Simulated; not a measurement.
## Run report: CrO2, single-point calculation (part 1 of 3)

- system: CrO2 (3 atoms in the cell)
- method: DFT LDA+U, scalar-relativistic, plane waves, PAW, Ueff = 4 eV on Cr atom 1 d, spin-polarised

The structure was built on a prototype by a generator; it need not be a known phase. It belongs to a series of runs on one base structure; here: site moments held. Figures and captions count atoms from 1; the log counts them from 0 in places.

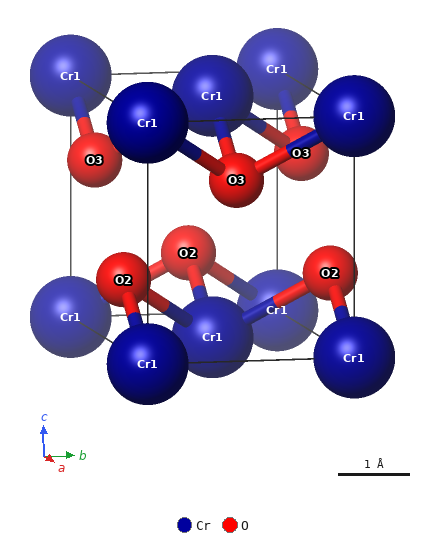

Figure 1. The input geometry (ball-and-stick view of the cell 2 times as large as that of the calculation, set on its symmetry axes, seen slightly off an axis; atoms are numbered from 1 in the order of the input). An atom can appear more than once, as a periodic image.

Input file:
```yaml
crystal:
  lattice:
    - [2.45543417, -1.50522999, 0.0]
    - [2.45543417, 1.50522999, 0.0]
    - [-0.00241741, 0.0, 3.46267708]
  atoms:
    - { symbol: Cr, position: [0.0, 0.0, 0.0], spin: 0.63 }
    - { symbol: O, position: [0.6879, 0.6879, 0.2889] }
    - { symbol: O, position: [0.3121, 0.3121, 0.7111] }
basis:
  ecutwfc: 420
  ecutrho_ratio: 4
kpoints:
  mp_grid: { grid: [7, 7, 6] }
hamiltonian:
  xc: lda
  hubbard: { sites: [{ site: 0, l: d, u_eff: 4.0 }] }
scf:
  occupations: { method: gaussian, width: 0.05 }
  lower_state_search: "off"
  max_iter: 150
output:
  forces: true
  stress: true
  eigenvalues: true
  populations: true
  hubbard: { sites: [{ site: 0, l: d }] }
magnetization:
  spin_polarized: true
  spin_locking: { lock_spins: true }
```

Hardware: 2 threads of Arm Neoverse V2, 112 GiB of memory available, shared host.

Launch command:
```bash
dft run input.yaml --threads 2 --pin off --max-ram 3072MiB --backend cpu --events-out ev --progress --plain --runs-dir out
```

Output:
```
Warning: output.stress: scf.convergence.dr2_threshold = 1e-7 eV (the SCF's general default) is looser than the 3e-10 eV advised for a printed stress (1e-10 eV for each atom of the cell: 3). What an SCF threshold leaves in a stress goes as its square root, and in the free energy as the threshold itself, and one threshold admits the most on a small cell: of the crystals measured, under no hybrid functional and no lock of the moments, on runs that ended without the residual-converged pass, on stresses that held no estimate of that error, the worst erred by over 100 MPa in a component at 1e-7 eV an atom and by under 5 at 1e-10. Set scf.convergence.dr2_threshold to 3e-10 eV or tighter. The threshold is an SCF's pass mark: one that does not reach it within its budget of iterations ends unconverged, or closes short of it on a stop that the run arms, and scf.convergence.dr2_threshold's page says what that costs each kind of run
Warning: output.stress: the lock of the moments that magnetization.spin_locking holds to the close lets an SCF meet its threshold on dr2 anywhere within the lock's freeze window, and the stress can move with the moments there: no threshold on dr2 bounds that. The window is the square root of the freeze energy over magnetization.spin_locking.lambda. Set magnetization.spin_locking.freeze_energy_tol to 1e-7 of magnetization.spin_locking.lambda or tighter (1e-7 eV at magnetization.spin_locking.lambda's default), and hold the SCF's own gates tight with it: the threshold on dr2 and, on a non-collinear run, whose gate on the magnetisation can be let go, scf.convergence.magnetization_residual_energy_tol, under 2e-7 eV over the cell's volume in cubic angstroms (a run under these bars is not thereby shown to hold its stress)
Cr: projections on atomic orbitals take those of the free atom [Ne] 3s2 3p6 3d5 4s1, of charge +0.00 (hamiltonian.pseudopotentials.projection_atoms); the dataset's partial waves leave at most 7.0e-7 of an orbital's norm unspanned inside its sphere
O: projections on atomic orbitals take those of the free atom [He] 2s2 2p4, of charge +0.00 (hamiltonian.pseudopotentials.projection_atoms); the dataset's partial waves leave at most 1.9e-8 of an orbital's norm unspanned inside its sphere
Engine: dft, aarch64-unknown-linux-gnu
Pseudopotentials: kind: paw
Pseudopotential: Cr, paw, valence charge 14, recommended cutoff 420 eV (normal), Cr.paw
Pseudopotential: O, paw, valence charge 6, recommended cutoff 420 eV (normal), O.paw
Functional definition: SPW92
  exchange = slater_x
  correlation = pw_c
Crystal: 3 atoms, lattice volume = 25.596 Å³
Basis set: ecut = 420 eV, 511 PW (Γ)
Bands: 18, of which v1, the nominal top of the filled ones, is band 13 counted from 1 (12 counted from 0)
Symmetry: 4 space group operations
Space group: C2/m (ITA 12), of the structure as read, at distance tolerance 2.9e-5 Å
Magnetic group: BNS 12.58 (UNI 65), of the structure as read, at distance tolerance 2.9e-5 Å
k-points: 88 of 294
Non-local potential: Cr, projectors of the file, l = 0: 3, l = 1: 2, l = 2: 3, l = 3: 1
Non-local potential: O, projectors of the file, l = 0: 2, l = 1: 2, l = 2: 1
PAW form: soft (Blöchl's): semilocal exchange-correlation on the pseudo side does not see the compensation charge
PAW frozen core: Cr, regenerated for the run's functional, and the local potential with it (the file was generated under x = pbe(κ = 0.804, μ = 0.2195149727645171), c = pbe(β = 0.06672455060314922))
PAW frozen core: O, regenerated for the run's functional, and the local potential with it (the file was generated under x = pbe(κ = 0.804, μ = 0.2195149727645171), c = pbe(β = 0.06672455060314922))
PAW one-centre angular grid: Cr, 590 points (default); XC on 64 Gauss nodes
PAW one-centre angular grid: O, 110 points (default); XC on 64 Gauss nodes
Initial density: superposition of atomic densities (chi_scale 0.1, normalization cell, long waves kept (reshape's long-wave potential 0.01 eV rms))
Starting moments: Σ|m| = 0.63 μB on 1 of 3 sites
Initial wavefunctions: pseudopotential atomic-orbital guess
Functional: x = slater, c = lda
iter 1 solved again at ethr=2.35e-3 eV; its pass at ethr=3.10e-3 eV (dr2=6.12e-1 eV) is discarded
SCF iter   1: F=-4428.701416 eV  HF=-4427.675383 eV  |F-HF|=1.03e0  |Δ(HF+E_count)|=         —  Δρ=1.05e-1 (↑8.26e-2 ↓1.05e-1)  dr2=6.14e-1  dr2_m=1.86e0  M=1.913 μB ∫|m|=2.029 μB  β_m=0.30  ethr=2.35e-3  ⟨swp⟩=1.0  Hψ=17065  notcnv=0
preconditioner: auto → none  [metal: Δε(μ)=0.014 eV  Ē_g=10.962 eV  σ=0.050 eV  W_gap=0.16  n_scr=8 (ndim 8)  ℏωp=31.1 eV  f_vac=0.000  D(μ)=2.32/eV (n_scr^D=22)]
SCF iter   2: F=-4428.244727 eV  HF=-4427.704840 eV  |F-HF|=5.40e-1  |Δ(HF+E_count)|=   2.95e-2  Δρ=6.09e-2 (↑6.09e-2 ↓5.81e-2)  dr2=1.91e-1  dr2_m=7.38e-1  M=1.879 μB ∫|m|=1.924 μB  β_m=0.53  ethr=2.35e-3  ⟨swp⟩=2.5  Hψ=4983  notcnv=0  defer=1
SCF iter   3: F=-4424.048661 eV  HF=-4429.193388 eV  |F-HF|=5.14e0  |Δ(HF+E_count)|=    1.49e0  Δρ=8.49e-2 (↑8.49e-2 ↓6.26e-2)  dr2=5.77e0  dr2_m=5.50e-2  M=1.819 μB ∫|m|=1.825 μB  β_m=0.35  ethr=7.33e-4  ⟨swp⟩=2.9  Hψ=7575  notcnv=0  defer=9  recentre
SCF iter   4: F=-4428.550712 eV  HF=-4428.472738 eV  |F-HF|=7.80e-2  |Δ(HF+E_count)|=   7.21e-1  Δρ=1.98e-2 (↑1.98e-2 ↓8.69e-3)  dr2=3.86e-2  dr2_m=4.03e-2  M=1.830 μB ∫|m|=1.836 μB  β_m=0.68  ethr=7.33e-4  ⟨swp⟩=3.0  Hψ=7733  notcnv=0  defer=83
SCF iter   5: F=-4428.604888 eV  HF=-4428.553826 eV  |F-HF|=5.11e-2  |Δ(HF+E_count)|=   8.11e-2  Δρ=1.97e-2 (↑1.97e-2 ↓7.38e-3)  dr2=6.66e-2  dr2_m=2.93e-2  M=1.943 μB ∫|m|=1.953 μB  β_m=0.84  ethr=1.48e-4  ⟨swp⟩=2.2  Hψ=5613  notcnv=0  defer=88
SCF iter   6: F=-4428.783893 eV  HF=-4428.776127 eV  |F-HF|=7.77e-3  |Δ(HF+E_count)|=   2.22e-1  Δρ=1.75e-2 (↑1.75e-2 ↓1.10e-2)  dr2=1.55e-2  dr2_m=4.39e-2  M=1.963 μB ∫|m|=1.992 μB  β_m=0.79  ethr=1.48e-4  ⟨swp⟩=2.6  Hψ=6041  notcnv=0  defer=88
SCF iter   7: F=-4428.675070 eV  HF=-4428.671056 eV  |F-HF|=4.01e-3  |Δ(HF+E_count)|=   1.05e-1  Δρ=6.62e-3 (↑6.62e-3 ↓5.15e-3)  dr2=2.79e-3  dr2_m=7.06e-3  M=1.971 μB ∫|m|=2.000 μB  β_m=0.89  ethr=5.96e-5  ⟨swp⟩=2.6  Hψ=6451  notcnv=0  defer=88
SCF iter   8: F=-4428.623030 eV  HF=-4428.623745 eV  |F-HF|=7.16e-4  |Δ(HF+E_count)|=   4.73e-2  Δρ=2.29e-3 (↑2.04e-3 ↓2.29e-3)  dr2=2.01e-3  dr2_m=4.08e-4  M=1.966 μB ∫|m|=1.996 μB  β_m=0.89  ethr=1.07e-5  ⟨swp⟩=2.0  Hψ=5962  notcnv=0  defer=88
SCF iter   9: F=-4428.611820 eV  HF=-4428.611937 eV  |F-HF|=1.17e-4  |Δ(HF+E_count)|=   1.18e-2  Δρ=1.01e-3 (↑1.01e-3 ↓5.97e-4)  dr2=3.01e-4  dr2_m=6.16e-5  M=1.963 μB ∫|m|=1.992 μB  β_m=0.95  ethr=7.74e-6  ⟨swp⟩=2.1  Hψ=5587  notcnv=0  defer=88
SCF iter  10: F=-4428.612468 eV  HF=-4428.612431 eV  |F-HF|=3.77e-5  |Δ(HF+E_count)|=   4.93e-4  Δρ=8.37e-4 (↑8.37e-4 ↓7.59e-4)  dr2=1.99e-4  dr2_m=7.72e-5  M=1.960 μB ∫|m|=1.989 μB  β_m=0.97  ethr=1.16e-6  ⟨swp⟩=2.0  Hψ=5399  notcnv=0  defer=88
SCF iter  11: F=-4428.613025 eV  HF=-4428.613087 eV  |F-HF|=6.23e-5  |Δ(HF+E_count)|=   6.56e-4  Δρ=6.73e-4 (↑6.73e-4 ↓3.35e-4)  dr2=1.58e-4  dr2_m=2.44e-5  M=1.959 μB ∫|m|=1.988 μB  β_m=0.99  ethr=7.64e-7  ⟨swp⟩=2.4  Hψ=5071  notcnv=0  defer=88
SCF iter  12: F=-4428.611005 eV  HF=-4428.611629 eV  |F-HF|=6.23e-4  |Δ(HF+E_count)|=   1.46e-3  Δρ=1.06e-3 (↑6.86e-4 ↓1.06e-3)  dr2=7.03e-4  dr2_m=1.87e-5  M=1.960 μB ∫|m|=1.990 μB  β_m=0.75  ethr=6.06e-7  ⟨swp⟩=2.2  Hψ=5187  notcnv=0  defer=88  recentre
SCF iter  13: F=-4428.612666 eV  HF=-4428.612665 eV  |F-HF|=9.01e-7  |Δ(HF+E_count)|=   1.04e-3  Δρ=3.66e-4 (↑3.66e-4 ↓1.50e-4)  dr2=2.93e-5  dr2_m=7.86e-6  M=1.958 μB ∫|m|=1.989 μB  β_m=0.88  ethr=6.06e-7  ⟨swp⟩=2.0  Hψ=4701  notcnv=0  defer=88
SCF iter  14: F=-4428.612183 eV  HF=-4428.612187 eV  |F-HF|=4.60e-6  |Δ(HF+E_count)|=   4.78e-4  Δρ=2.13e-4 (↑1.45e-4 ↓2.13e-4)  dr2=1.23e-5  dr2_m=3.69e-6  M=1.959 μB ∫|m|=1.989 μB  β_m=0.86  ethr=1.13e-7  ⟨swp⟩=2.1  Hψ=5062  notcnv=0  defer=88
SCF iter  15: F=-4428.613296 eV  HF=-4428.613297 eV  |F-HF|=7.03e-7  |Δ(HF+E_count)|=   1.11e-3  Δρ=5.17e-5 (↑5.17e-5 ↓4.32e-5)  dr2=1.32e-6  dr2_m=1.42e-7  M=1.959 μB ∫|m|=1.990 μB  β_m=0.86  ethr=4.74e-8  ⟨swp⟩=2.3  Hψ=5174  notcnv=0  defer=88
SCF iter  16: F=-4428.613479 eV  HF=-4428.613479 eV  |F-HF|=3.97e-8  |Δ(HF+E_count)|=   1.82e-4  Δρ=1.48e-5 (↑1.48e-5 ↓1.02e-5)  dr2=8.21e-8  dr2_m=1.61e-8  M=1.959 μB ∫|m|=1.990 μB  β_m=0.85  ethr=3.85e-10  ⟨swp⟩=5.0  Hψ=13344  notcnv=0
SCF iter  17: F=-4428.613495 eV  HF=-4428.613495 eV  |F-HF|=1.30e-8  |Δ(HF+E_count)|=   1.64e-5  Δρ=8.32e-6 (↑2.90e-6 ↓8.32e-6)  dr2=2.00e-8  dr2_m=4.47e-9  M=1.960 μB ∫|m|=1.990 μB  ethr=3.16e-10  ⟨swp⟩=2.0  Hψ=10462  notcnv=0
Constraint outer step 1 at iter 17: max|Δm| = 5.23e-1 μB  λ_eff = 1.000 eV/μB²  [c0 t0: gradient δμ = +1.045e0 eV/μB]
Mixer restart at iter 17: flushing history
SCF iter  18: F=-4429.806963 eV  HF=-4429.112668 eV  |F-HF|=6.94e-1  |Δ(HF+E_count)|=         —  Δρ=1.16e-1 (↑8.73e-2 ↓1.16e-1)  dr2=5.52e-1  dr2_m=2.24e0  M=0.524 μB ∫|m|=1.128 μB  β_m=0.85  ethr=7.70e-11  ⟨swp⟩=6.7  Hψ=14811  notcnv=0
SCF iter  19: F=-4420.551667 eV  HF=-4429.535766 eV  |F-HF|=8.98e0  |Δ(HF+E_count)|=   4.23e-1  Δρ=1.21e-1 (↑7.05e-2 ↓1.21e-1)  dr2=9.61e0  dr2_m=1.79e-1  M=0.795 μB ∫|m|=1.096 μB  β_m=0.01  ethr=2.12e-3  ⟨swp⟩=2.6  Hψ=7731  notcnv=0  defer=87
SCF iter  20: F=-4420.826744 eV  HF=-4429.468676 eV  |F-HF|=8.64e0  |Δ(HF+E_count)|=   6.71e-2  Δρ=1.18e-1 (↑6.92e-2 ↓1.18e-1)  dr2=9.25e0  dr2_m=1.71e-1  M=0.785 μB ∫|m|=1.091 μB  β_m=0.00  ethr=2.12e-3  ⟨swp⟩=1.1  Hψ=4483  notcnv=0  defer=93
SCF iter  21: F=-4420.962585 eV  HF=-4429.439340 eV  |F-HF|=8.48e0  |Δ(HF+E_count)|=   2.93e-2  Δρ=1.17e-1 (↑6.90e-2 ↓1.17e-1)  dr2=9.08e0  dr2_m=1.62e-1  M=0.771 μB ∫|m|=1.085 μB  β_m=0.02  ethr=2.12e-3  ⟨swp⟩=1.0  Hψ=3061  notcnv=0  defer=93
SCF iter  22: F=-4421.400585 eV  HF=-4429.343933 eV  |F-HF|=7.94e0  |Δ(HF+E_count)|=   9.54e-2  Δρ=1.12e-1 (↑6.77e-2 ↓1.12e-1)  dr2=8.51e0  dr2_m=1.40e-1  M=0.736 μB ∫|m|=1.068 μB  β_m=0.02  ethr=2.12e-3  ⟨swp⟩=1.0  Hψ=3052  notcnv=0  defer=93
SCF iter  23: F=-4422.775737 eV  HF=-4429.066505 eV  |F-HF|=6.29e0  |Δ(HF+E_count)|=   2.77e-1  Δρ=9.67e-2 (↑6.38e-2 ↓9.67e-2)  dr2=6.77e0  dr2_m=8.55e-2  M=0.617 μB ∫|m|=1.018 μB  β_m=0.05  ethr=2.12e-3  ⟨swp⟩=2.0  Hψ=3735  notcnv=0  defer=93
SCF iter  24: F=-4425.948703 eV  HF=-4428.492487 eV  |F-HF|=2.54e0  |Δ(HF+E_count)|=   5.74e-1  Δρ=5.95e-2 (↑4.74e-2 ↓5.95e-2)  dr2=2.84e0  dr2_m=4.99e-2  M=0.411 μB ∫|m|=0.948 μB  β_m=0.32  ethr=2.12e-3  ⟨swp⟩=2.2  Hψ=5226  notcnv=0  defer=117
SCF iter  25: F=-4427.711251 eV  HF=-4428.236735 eV  |F-HF|=5.25e-1  |Δ(HF+E_count)|=   2.56e-1  Δρ=3.06e-2 (↑3.06e-2 ↓2.00e-2)  dr2=5.95e-1  dr2_m=2.23e-2  M=0.344 μB ∫|m|=0.913 μB  β_m=0.98  ethr=2.12e-3  ⟨swp⟩=3.0  Hψ=6735  notcnv=0  defer=130
SCF iter  26: F=-4428.241109 eV  HF=-4428.266146 eV  |F-HF|=2.50e-2  |Δ(HF+E_count)|=   2.94e-2  Δρ=1.93e-2 (↑1.93e-2 ↓1.06e-2)  dr2=7.83e-2  dr2_m=3.45e-2  M=0.191 μB ∫|m|=0.891 μB  β_m=0.99  ethr=2.12e-3  ⟨swp⟩=2.0  Hψ=5175  notcnv=0  defer=124
SCF iter  27: F=-4428.225817 eV  HF=-4428.286466 eV  |F-HF|=6.06e-2  |Δ(HF+E_count)|=   2.03e-2  Δρ=1.81e-2 (↑1.81e-2 ↓1.21e-2)  dr2=1.08e-1  dr2_m=2.81e-2  M=0.148 μB ∫|m|=0.890 μB  β_m=1.00  ethr=3.01e-4  ⟨swp⟩=2.5  Hψ=4628  notcnv=0  defer=126
SCF iter  28: F=-4428.267026 eV  HF=-4428.290727 eV  |F-HF|=2.37e-2  |Δ(HF+E_count)|=   4.26e-3  Δρ=1.51e-2 (↑1.51e-2 ↓5.81e-3)  dr2=4.74e-2  dr2_m=1.79e-2  M=0.123 μB ∫|m|=0.896 μB  β_m=1.00  ethr=3.01e-4  ⟨swp⟩=2.7  Hψ=5174  notcnv=0  defer=126
SCF iter  29: F=-4428.283071 eV  HF=-4428.291270 eV  |F-HF|=8.20e-3  |Δ(HF+E_count)|=   5.43e-4  Δρ=1.00e-2 (↑1.00e-2 ↓5.00e-3)  dr2=2.05e-2  dr2_m=9.09e-3  M=0.104 μB ∫|m|=0.902 μB  β_m=1.00  ethr=1.82e-4  ⟨swp⟩=2.2  Hψ=4279  notcnv=0  defer=127
SCF iter  30: F=-4428.290864 eV  HF=-4428.292741 eV  |F-HF|=1.88e-3  |Δ(HF+E_count)|=   1.47e-3  Δρ=3.21e-3 (↑3.21e-3 ↓1.42e-3)  dr2=3.06e-3  dr2_m=7.85e-4  M=0.071 μB ∫|m|=0.912 μB  β_m=1.00  ethr=7.88e-5  ⟨swp⟩=2.2  Hψ=4395  notcnv=0  defer=132
SCF iter  31: F=-4428.293294 eV  HF=-4428.293230 eV  |F-HF|=6.36e-5  |Δ(HF+E_count)|=   4.88e-4  Δρ=5.16e-4 (↑4.76e-4 ↓5.16e-4)  dr2=7.79e-5  dr2_m=3.80e-5  M=0.064 μB ∫|m|=0.913 μB  ethr=1.18e-5  ⟨swp⟩=2.1  Hψ=4814  notcnv=0  defer=131
Constraint outer step 2 at iter 31: max|Δm| = 5.29e-1 μB  λ_eff = 1.000 eV/μB²  [c0 t0: secant δμ = -5.259e-1 eV/μB]
Mixer restart at iter 31: flushing history
SCF iter  32: F=-4428.378197 eV  HF=-4428.349885 eV  |F-HF|=2.83e-2  |Δ(HF+E_count)|=         —  Δρ=2.39e-2 (↑2.39e-2 ↓1.70e-2)  dr2=1.74e-2  dr2_m=9.62e-2  M=0.209 μB ∫|m|=1.083 μB  β_m=1.00  ethr=3.00e-7  ⟨swp⟩=4.3  Hψ=8977  notcnv=0  defer=135
SCF iter  33: F=-4427.751728 eV  HF=-4428.358104 eV  |F-HF|=6.06e-1  |Δ(HF+E_count)|=   8.22e-3  Δρ=3.10e-2 (↑3.10e-2 ↓1.91e-2)  dr2=6.50e-1  dr2_m=1.43e-2  M=0.141 μB ∫|m|=1.056 μB  β_m=0.39  ethr=6.71e-5  ⟨swp⟩=2.4  Hψ=7286  notcnv=0  defer=149  recentre
SCF iter  34: F=-4427.824956 eV  HF=-4428.373520 eV  |F-HF|=5.49e-1  |Δ(HF+E_count)|=   1.54e-2  Δρ=3.85e-2 (↑3.85e-2 ↓1.20e-2)  dr2=6.20e-1  dr2_m=5.61e-2  M=0.241 μB ∫|m|=1.101 μB  β_m=0.27  ethr=6.71e-5  ⟨swp⟩=3.1  Hψ=7428  notcnv=0  defer=152
SCF iter  35: F=-4428.295205 eV  HF=-4428.291229 eV  |F-HF|=3.98e-3  |Δ(HF+E_count)|=   8.23e-2  Δρ=6.71e-3 (↑5.22e-3 ↓6.71e-3)  dr2=9.42e-4  dr2_m=8.15e-3  M=0.187 μB ∫|m|=1.084 μB  β_m=0.69  ethr=6.71e-5  ⟨swp⟩=2.2  Hψ=7112  notcnv=0  defer=147
SCF iter  36: F=-4428.269634 eV  HF=-4428.284100 eV  |F-HF|=1.45e-2  |Δ(HF+E_count)|=   7.13e-3  Δρ=5.97e-3 (↑5.97e-3 ↓2.62e-3)  dr2=1.65e-2  dr2_m=1.25e-3  M=0.212 μB ∫|m|=1.108 μB  β_m=0.69  ethr=3.62e-6  ⟨swp⟩=2.2  Hψ=6262  notcnv=0  defer=147
SCF iter  37: F=-4428.275664 eV  HF=-4428.281341 eV  |F-HF|=5.68e-3  |Δ(HF+E_count)|=   2.76e-3  Δρ=3.19e-3 (↑3.19e-3 ↓2.55e-3)  dr2=6.69e-3  dr2_m=4.58e-4  M=0.220 μB ∫|m|=1.110 μB  ethr=3.62e-6  ⟨swp⟩=2.0  Hψ=5817  notcnv=0  defer=147
Constraint outer step 3 at iter 37: max|Δm| = 3.20e-1 μB  λ_eff = 2.000 eV/μB²  (escalated)  [c0 t0: gradient δμ = -6.403e-1 eV/μB]
Mixer restart at iter 37: flushing history
WARN: magnetisation constraint 0 stalled: max|Δm| = 3.20e-1 μB after 5.29e-1 (insufficient decrease); penalty doubled to λ_eff = 2.000 eV/μB² (escalation 1) — a constraint that keeps stalling ends the run as non-convergence; consider a larger constraint lambda
SCF iter  38: F=-4429.752155 eV  HF=-4428.907691 eV  |F-HF|=8.44e-1  |Δ(HF+E_count)|=         —  Δρ=1.16e-1 (↑1.16e-1 ↓9.01e-2)  dr2=4.68e-1  dr2_m=2.31e0  M=1.607 μB ∫|m|=1.993 μB  β_m=0.69  ethr=3.62e-6  ⟨swp⟩=3.9  Hψ=8826  notcnv=0  defer=147
SCF iter  39: F=-4425.820861 eV  HF=-4430.145783 eV  |F-HF|=4.32e0  |Δ(HF+E_count)|=    1.24e0  Δρ=1.65e-1 (↑1.65e-1 ↓6.16e-2)  dr2=5.73e0  dr2_m=2.28e0  M=0.027 μB ∫|m|=0.938 μB  β_m=0.11  ethr=1.80e-3  ⟨swp⟩=2.5  Hψ=7825  notcnv=0  defer=91
SCF iter  40: F=-4427.580235 eV  HF=-4429.320575 eV  |F-HF|=1.74e0  |Δ(HF+E_count)|=   8.25e-1  Δρ=1.28e-1 (↑1.28e-1 ↓5.43e-2)  dr2=2.63e0  dr2_m=1.62e0  M=0.114 μB ∫|m|=0.937 μB  β_m=0.18  ethr=1.80e-3  ⟨swp⟩=2.0  Hψ=4503  notcnv=0  defer=168
SCF iter  41: F=-4428.536948 eV  HF=-4428.552292 eV  |F-HF|=1.53e-2  |Δ(HF+E_count)|=   7.68e-1  Δρ=6.87e-2 (↑6.87e-2 ↓4.28e-2)  dr2=3.27e-1  dr2_m=6.68e-1  M=0.274 μB ∫|m|=1.010 μB  β_m=0.61  ethr=1.80e-3  ⟨swp⟩=2.3  Hψ=5443  notcnv=0  defer=165
SCF iter  42: F=-4428.259089 eV  HF=-4428.252289 eV  |F-HF|=6.80e-3  |Δ(HF+E_count)|=   3.00e-1  Δρ=3.56e-3 (↑3.56e-3 ↓2.65e-3)  dr2=7.31e-4  dr2_m=1.72e-3  M=0.728 μB ∫|m|=1.284 μB  β_m=0.81  ethr=1.26e-3  ⟨swp⟩=2.1  Hψ=4594  notcnv=0  defer=153
SCF iter  43: F=-4428.275293 eV  HF=-4428.267096 eV  |F-HF|=8.20e-3  |Δ(HF+E_count)|=   1.48e-2  Δρ=1.10e-2 (↑1.10e-2 ↓7.41e-3)  dr2=8.32e-3  dr2_m=1.71e-2  M=0.855 μB ∫|m|=1.325 μB  β_m=0.81  ethr=2.81e-6  ⟨swp⟩=2.1  Hψ=5975  notcnv=0  defer=144
SCF iter  44: F=-4428.269689 eV  HF=-4428.293051 eV  |F-HF|=2.34e-2  |Δ(HF+E_count)|=   2.60e-2  Δρ=6.82e-3 (↑6.82e-3 ↓5.93e-3)  dr2=3.10e-2  dr2_m=2.88e-3  M=0.930 μB ∫|m|=1.270 μB  β_m=0.90  ethr=2.81e-6  ⟨swp⟩=2.6  Hψ=6810  notcnv=0  defer=138
SCF iter  45: F=-4428.298738 eV  HF=-4428.294353 eV  |F-HF|=4.38e-3  |Δ(HF+E_count)|=   1.30e-3  Δρ=8.35e-3 (↑8.35e-3 ↓5.68e-3)  dr2=3.06e-3  dr2_m=1.02e-2  M=0.994 μB ∫|m|=1.298 μB  β_m=0.95  ethr=2.81e-6  ⟨swp⟩=2.3  Hψ=6966  notcnv=0  defer=106
```

Timing: the run behind this (3 atoms in its input) needed 17 s of wall time on 2 threads of Arm Neoverse V2. The machine was shared, and the program was a development build.
